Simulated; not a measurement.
# Y on Zr(0001): change of the work function, part 3 of 4

Aim: the work function of Zr(0001) at several coverages of Y (fcc site), and the dipole that each adsorbate carries.

Plane-wave DFT, PBE, built-in PAW.

So far, work function, upper face (eV): step 2 (the clean slab) 4.17; step 3 (37 atoms, coverage 0.111 ML, cell 3x3) 3.18.

## Step 4: The covered slab, k-mesh 6×6×1, coverage 0.25 ML

System of this step: Y/Zr(0001). The cell holds 17 atoms: 16 Zr and 1 Y. Cell: a = 6.460 Å, b = 6.460 Å, c = 28.949 Å, α = 90.0°, β = 90.0°, γ = 60.0°. Vacuum lies along c.

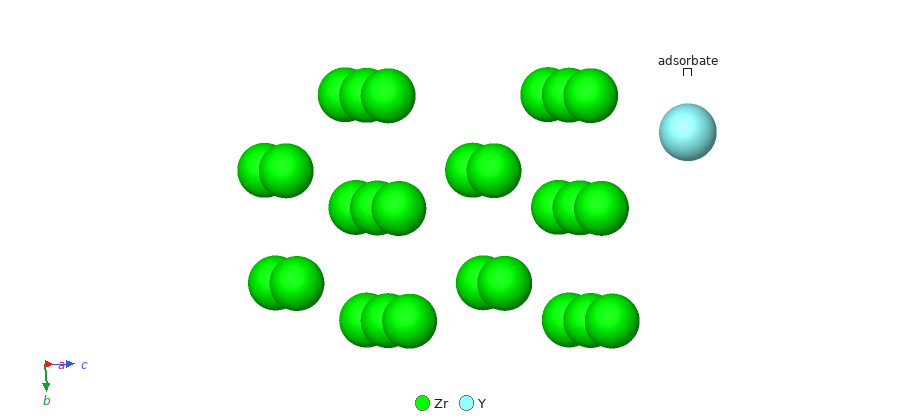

The cell of this step (zirconium green, yttrium light teal). Some periodic images of atoms are drawn too.

Another coverage, to see how the dipoles act on each other as their distance changes.

File input.yaml:

```yaml
crystal:
  lattice:
    - [6.46, 0.0, 0.0]
    - [3.23, 5.5945241084, 0.0]
    - [0.0, 0.0, 28.9489988828]
  atoms:
    - { symbol: Zr, position: [0.3333333333, 0.3333333333, 0.3108915799] }
    - { symbol: Zr, position: [0.0, 0.0, 0.3997614925] }
    - { symbol: Zr, position: [0.3333333333, 0.3333333333, 0.4920708675] }
    - { symbol: Zr, position: [0.0, 0.0, 0.5763451211] }
    - { symbol: Zr, position: [0.3333333333, 0.8333333333, 0.3108915799] }
    - { symbol: Zr, position: [0.0, 0.5, 0.3997614925] }
    - { symbol: Zr, position: [0.3333333333, 0.8333333333, 0.4920708675] }
    - { symbol: Zr, position: [0.0, 0.5, 0.5763451211] }
    - { symbol: Zr, position: [0.8333333333, 0.3333333333, 0.3108915799] }
    - { symbol: Zr, position: [0.5, 0.0, 0.3997614925] }
    - { symbol: Zr, position: [0.8333333333, 0.3333333333, 0.4920708675] }
    - { symbol: Zr, position: [0.5, 0.0, 0.5763451211] }
    - { symbol: Zr, position: [0.8333333333, 0.8333333333, 0.3108915799] }
    - { symbol: Zr, position: [0.5, 0.5, 0.3997614925] }
    - { symbol: Zr, position: [0.8333333333, 0.8333333333, 0.4920708675] }
    - { symbol: Zr, position: [0.5, 0.5, 0.5763451211] }
    - { symbol: "Y", position: [0.1666666667, 0.1666666667, 0.6891084201] }
kpoints:
  mp_grid: { grid: [6, 6, 1] }
hamiltonian:
  xc: pbe
scf:
  occupations: { method: fermi_dirac, width: 0.1 }
  convergence: { dr2_threshold: 1.0e-08 }
efield:
  axis: 3
  dipole_correction: true
  ramp_position: 0.97
  ramp_width: 0.06
relax:
  f_tol: 0.02
  max_steps: 60
  constraints: [{ sites: [0, 1, 4, 5, 8, 9, 12, 13] }]
output:
  dos: { projected: true, e_range: [-8, 4] }
  write_potential: true
  write_density: true
  volumetric_format: npy
  elf: true
```

Launch:

```sh
dft run input.yaml --threads 4 --pin off --max-ram 16384MiB --backend cpu --events-out ev --progress --plain --runs-dir out
```

Numbers of over 12 decimals in the logs are rounded to 6 here.

Log:

```text
[...]
Crystal: 17 atoms, lattice volume = 1046.235 Å³
Basis set: ecut = 420 eV, 20437 PW (Γ), exchange–correlation on 90×90×400 points (8 copies of the dense FFT grid, shifted against one another)
Bands: 122, of which v1, the nominal top of the filled ones, is band 102 counted from 1 (101 counted from 0)
Symmetry: 6 space group operations
[...]
k-points: 7 of 36 (time reversal used)
[...]
SCF iter   1: F=—  HF=-70782.418571 eV  |F-HF|=—  |Δ(HF+E_count)|=         —  Δρ=1.50e-2  dr2=8.04e1  ethr=1.77e-3  p=0.468 e·Å  D=8.10e-2 V/Å  ΔV_dip=-2.34 eV  dr2_dipole=5.59e1  V_vac-E_F(+/−)=1.91/4.25 eV  ⟨swp⟩=10.7  Hψ=4167  notcnv=0
[...]
SCF iter  12: F=-70781.620341 eV  HF=-70781.620341 eV  |F-HF|=1.86e-9  |Δ(HF+E_count)|=   7.71e-9  Δρ=2.30e-7  dr2=2.11e-9  ethr=4.93e-12  p=0.299 e·Å  D=5.17e-2 V/Å  ΔV_dip=-1.50 eV  dr2_dipole=6.65e-10  V_vac-E_F(+/−)=2.68/4.17 eV  ⟨swp⟩=13.0  Hψ=7278  notcnv=0
SCF 1 converged in 12 iterations: F = -70781.620341 eV  dr2 = 2.11e-9
[...]
relax step   1: F+E_penalty+E_count = -70781.62034052 eV  Δ(F+E_penalty+E_count) = +0.000e0 eV  max|allowed force component| = 1.919e0 eV/Å  Δτ_max = 0.0000 Å  (12 SCF iters, accepted)
[...]
SCF iter  10: F=-70782.168354 eV  HF=-70782.168354 eV  |F-HF|=1.31e-10  |Δ(HF+E_count)|=   2.26e-9  Δρ=2.72e-7  dr2=1.61e-9  ethr=1.00e-12  p=0.334 e·Å  D=5.78e-2 V/Å  ΔV_dip=-1.67 eV  dr2_dipole=6.82e-13  V_vac-E_F(+/−)=2.50/4.18 eV  ⟨swp⟩=10.9  Hψ=6277  notcnv=0
SCF 2 converged in 10 iterations: F = -70782.168354 eV  dr2 = 1.61e-9
[...]
relax step   2: F+E_penalty+E_count = -70782.16835354 eV  Δ(F+E_penalty+E_count) = -5.480e-1 eV  max|allowed force component| = 1.830e0 eV/Å  Δτ_max = 0.1948 Å  (10 SCF iters, accepted)
[...]
SCF iter   9: F=-70782.531250 eV  HF=-70782.531250 eV  |F-HF|=5.06e-9  |Δ(HF+E_count)|=   2.58e-8  Δρ=5.68e-7  dr2=8.49e-9  ethr=4.93e-12  p=0.343 e·Å  D=5.93e-2 V/Å  ΔV_dip=-1.72 eV  dr2_dipole=5.71e-10  V_vac-E_F(+/−)=2.46/4.18 eV  ⟨swp⟩=11.4  Hψ=6976  notcnv=0
SCF 3 converged in 9 iterations: F = -70782.531250 eV  dr2 = 8.49e-9
[...]
relax step   3: F+E_penalty+E_count = -70782.53124997 eV  Δ(F+E_penalty+E_count) = -3.629e-1 eV  max|allowed force component| = 1.272e0 eV/Å  Δτ_max = 0.1932 Å  (9 SCF iters, accepted)
[...]
relax step   4: F+E_penalty+E_count = -70782.72547783 eV  Δ(F+E_penalty+E_count) = -1.942e-1 eV  max|allowed force component| = 4.045e-1 eV/Å  Δτ_max = 0.1949 Å  (9 SCF iters, accepted)
[...]
relax step   5: F+E_penalty+E_count = -70782.77051369 eV  Δ(F+E_penalty+E_count) = -4.504e-2 eV  max|allowed force component| = 1.369e-1 eV/Å  Δτ_max = 0.1781 Å  (9 SCF iters, accepted)
[...]
relax step   6: F+E_penalty+E_count = -70782.77703439 eV  Δ(F+E_penalty+E_count) = -6.521e-3 eV  max|allowed force component| = 2.344e-2 eV/Å  Δτ_max = 0.0258 Å  (8 SCF iters, accepted)
SCF iter   1: F=—  HF=-70782.778173 eV  |F-HF|=—  |Δ(HF+E_count)|=         —  Δρ=1.03e-4  dr2=1.65e-3  ethr=4.36e-6  p=0.325 e·Å  D=5.61e-2 V/Å  ΔV_dip=-1.63 eV  dr2_dipole=6.62e-4  V_vac-E_F(+/−)=2.56/4.19 eV  ⟨swp⟩=2.0  Hψ=1138  notcnv=0
[...]
SCF iter   6: F=-70782.777122 eV  HF=-70782.777122 eV  |F-HF|=3.49e-10  |Δ(HF+E_count)|=   1.37e-8  Δρ=3.71e-7  dr2=3.17e-9  ethr=4.93e-12  p=0.324 e·Å  D=5.60e-2 V/Å  ΔV_dip=-1.62 eV  dr2_dipole=6.75e-11  V_vac-E_F(+/−)=2.57/4.19 eV  ⟨swp⟩=9.6  Hψ=5507  notcnv=0
SCF 7 converged in 6 iterations: F = -70782.777122 eV  dr2 = 3.17e-9
relax step   7: F+E_penalty+E_count = -70782.77712234 eV  Δ(F+E_penalty+E_count) = -8.795e-5 eV  max|allowed force component| = 1.444e-3 eV/Å  Δτ_max = 0.0029 Å  (6 SCF iters, accepted)
[...]
WARN: The output density's exchange-correlation potential varies sharply where the density is thin. Do not read a vacuum level from v_tot or v_xc, or from such a field of the output density. On a cell that repeats whose density bears no net charge and no dipole along the vacuum's axis use v_es (v_loc + v_h of the components); under efield.dipole_correction with no amplitude use v_es + v_field, which holds any externa [...]
SCF converged after 6 iterations
Free energy (F): -70782.777122 eV
[...]
Internal energy: -70781.912627 eV  (E = F + TS)
E sigma→0 (E₀):  -70782.344875 eV
Entropy (-TS):   -0.864495 eV (-50.853 meV/atom)
Fermi energy:    3.303954 eV
Dipole field:    D = 0.056021 V/Å  (p = 0.323906 e·Å, saw-weighted, corrected)
Work function:   Φ+ = 2.5656 eV   Φ− = 4.1874 eV
[...]
--- Forces (eV/Å), atoms counted from 1 ---
  atom   1  Zr    -0.00351709    -0.00203059     0.42509957
  atom   2  Zr    -0.00896922    -0.00517838    -0.44814390
  atom   3  Zr     0.00002287     0.00001320    -0.00075382
  atom   4  Zr     0.00067900     0.00039202    -0.00072094
  atom   5  Zr     0.00000000     0.00406118     0.42509957
  atom   6  Zr    -0.00000000     0.01035676    -0.44814390
  atom   7  Zr     0.00000000    -0.00002641    -0.00075382
  atom   8  Zr     0.00000000    -0.00078404    -0.00072094
  atom   9  Zr     0.00351709    -0.00203059     0.42509957
  atom  10  Zr     0.00896922    -0.00517838    -0.44814390
  atom  11  Zr    -0.00002287     0.00001320    -0.00075382
  atom  12  Zr    -0.00067900     0.00039202    -0.00072094
  atom  13  Zr     0.00000000    -0.00000000     0.42189111
  atom  14  Zr    -0.00000000     0.00000000    -0.35182111
  atom  15  Zr     0.00000000    -0.00000000     0.00144437
  atom  16  Zr    -0.00000000     0.00000000     0.00077760
  atom  17  Y      0.00000000    -0.00000000     0.00128327
  max |Σ_I F_I| component: 1.80e-5 eV/Å
--- Band table (eV; the first three rows and the last of 7) ---
  k-point 0: bands = [... 98 lower, 3.7189, 3.7189, 3.7446, 3.8478, 3.9147, 3.9238, 3.9238, 4.1550, ... 16 higher]
  k-point 1: bands = [... 98 lower, 3.6037, 3.6155, 3.6300, 3.6529, 3.7333, 3.7802, 3.7835, 3.9141, ... 16 higher]
  k-point 2: bands = [... 98 lower, 3.1438, 3.2988, 3.3015, 3.3473, 3.4282, 3.5249, 3.5281, 3.5678, ... 16 higher]
  k-point 6: bands = [... 98 lower, 2.8366, 2.8369, 2.8681, 2.8915, 3.1231, 3.1358, 3.3420, 3.4449, ... 16 higher]
--- Relaxed structure (7 steps of the walk, 7 accepted, 0 SCFs on fresh bases) ---
  F+E_penalty+E_count = -70782.77712234 eV   max|allowed force component| = 1.444e-3 eV/Å
  atoms:
    - { symbol: Zr, position: [0.333333, 0.333333, 0.3108915799] }
    - { symbol: Zr, position: [2.6667121670171404e-17, 2.6667121670171407e-17, 0.399761] }
    - { symbol: Zr, position: [0.337196, 0.337196, 0.491707] }
    - { symbol: Zr, position: [0.00404446, 0.00404446, 0.576004] }
    - { symbol: Zr, position: [0.333333, 0.833333, 0.3108915799] }
    - { symbol: Zr, position: [0.0, 0.500000, 0.399761] }
    - { symbol: Zr, position: [0.337196, 0.825608, 0.491707] }
    - { symbol: Zr, position: [0.00404446, 0.491911, 0.576004] }
    - { symbol: Zr, position: [0.833333, 0.333333, 0.3108915799] }
    - { symbol: Zr, position: [0.500000, 2.6667121670171407e-17, 0.399761] }
    - { symbol: Zr, position: [0.825608, 0.337196, 0.491707] }
    - { symbol: Zr, position: [0.491911, 0.00404446, 0.576004] }
    - { symbol: Zr, position: [0.833333, 0.833333, 0.3108915799] }
    - { symbol: Zr, position: [0.5, 0.500000, 0.399761] }
    - { symbol: Zr, position: [0.833333, 0.833333, 0.489489] }
    - { symbol: Zr, position: [0.5, 0.500000, 0.585950] }
    - { symbol: Y, position: [0.166667, 0.166667, 0.663349] }
```

It took 3.5 min on 4 threads of Arm Neoverse V1, shared host; peak memory 3 GiB.

Step by step:

```tsv
step	energy less that of the first step (eV)	largest force component (eV/Å)
1	0.0000	1.9192
2	-0.5480	1.8297
3	-0.9109	1.2722
4	-1.1051	0.4045
5	-1.1502	0.1369
6	-1.1567	0.0234
7	-1.1568	0.0014
```

Forces are held to the 6 operations that the run works with; a distortion that breaks them can't arise in this run.

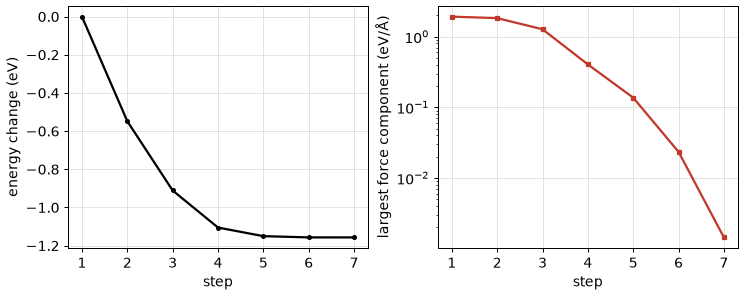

Energy and largest force along the relaxation.

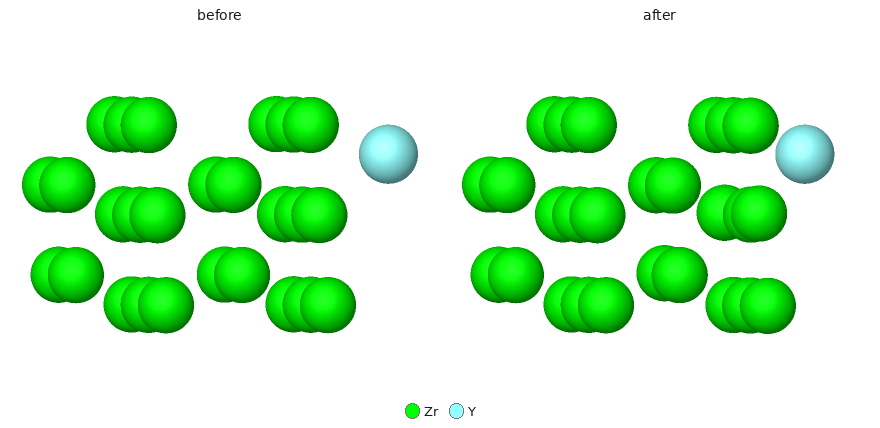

The structure before and after the relaxation, drawn at the same scale.

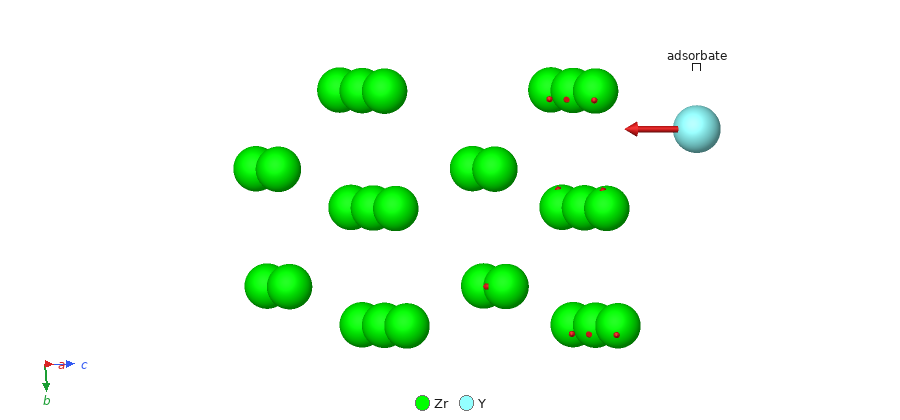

Displacements in the relaxation, exaggerated; the longest in the cell stands for 0.75 Å. Some periodic images of atoms are drawn too.

The atoms that moved most (Å):

```tsv
atom	dx	dy	dz	length
Y17	0.000	0.000	-0.746	0.746
Zr16	0.000	0.000	0.278	0.278
Zr15	0.000	0.000	-0.075	0.075
Zr4	0.039	0.023	-0.010	0.046
Zr8	0.000	-0.045	-0.010	0.046
Zr12	-0.039	0.023	-0.010	0.046
Zr3	0.037	0.022	-0.011	0.044
Zr7	0.000	-0.043	-0.011	0.044
```

The relaxed structure:

```cif
data_structure
_symmetry_space_group_name_H-M 'P 1'
_symmetry_Int_Tables_number 1
_cell_length_a 6.4600
_cell_length_b 6.4600
_cell_length_c 28.9490
_cell_angle_alpha 90.000
_cell_angle_beta 90.000
_cell_angle_gamma 60.000
_cell_volume 1046.23
loop_
_atom_site_label
_atom_site_type_symbol
_atom_site_fract_x
_atom_site_fract_y
_atom_site_fract_z
_atom_site_occupancy
Zr1 Zr 0.33333 0.33333 0.31089 1
Zr2 Zr 0.00000 0.00000 0.39976 1
Zr3 Zr 0.33720 0.33720 0.49171 1
Zr4 Zr 0.00404 0.00404 0.57600 1
Zr5 Zr 0.33333 0.83333 0.31089 1
Zr6 Zr 0.00000 0.50000 0.39976 1
Zr7 Zr 0.33720 0.82561 0.49171 1
Zr8 Zr 0.00404 0.49191 0.57600 1
Zr9 Zr 0.83333 0.33333 0.31089 1
Zr10 Zr 0.50000 0.00000 0.39976 1
Zr11 Zr 0.82561 0.33720 0.49171 1
Zr12 Zr 0.49191 0.00404 0.57600 1
Zr13 Zr 0.83333 0.83333 0.31089 1
Zr14 Zr 0.50000 0.50000 0.39976 1
Zr15 Zr 0.83333 0.83333 0.48949 1
Zr16 Zr 0.50000 0.50000 0.58595 1
Y17 Y 0.16667 0.16667 0.66335 1
```

Numbers from this step:

| Quantity | Value |
| --- | --- |
| energy at zero smearing | -70782.3449 eV |
| work function, upper face | 2.566 eV |
| work function, lower face | 4.187 eV |
| dipole along the normal | 0.3239 e·Å |
| step between the vacuum levels | -1.622 eV |

Running mean over 2.573 Å of the planar mean; the ramp of the sawtooth is left out. Table of electron's electrostatic potential energy less the Fermi level by z:

```tsv
z (Å)	electron's electrostatic potential energy less the Fermi level (eV)
4	4.18
5	4.16
6	3.92
7	2.13
8	-5.12
9	-8.44
10	-8.31
11	-8.27
12	-8.19
13	-7.80
14	-8.28
15	-8.61
16	-8.48
17	-8.12
18	-4.55
19	-0.470
20	0.264
21	1.83
22	2.45
23	2.55
24	2.56
25	2.57
```

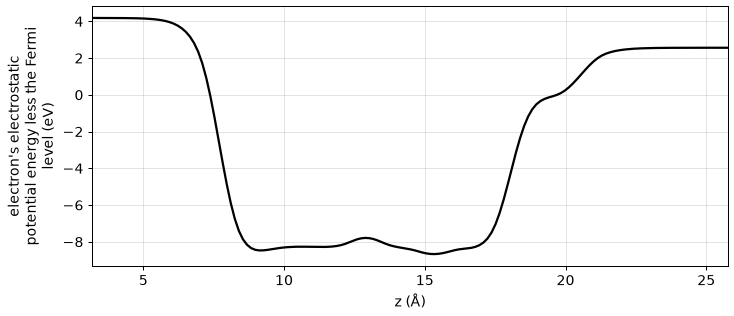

Electron's electrostatic potential energy less the Fermi level, plotted against z.

[end of part 3 of 4]

[Logs are printed without paths, hosts, clocks, repeated set-up lines and the standing remarks that a program may print on its own settings, such as how far it seeks lower states.]

[Hosts, paths, dates, database ids (printed as entryN), source tags and the programs' standing remarks are cut or masked in the printed files.]

[Maps of the electrostatic potential energy from the program leave out the sawtooth potential of an applied field or a dipole correction, so their vacuum need not be flat; planar profiles and work functions include it.]
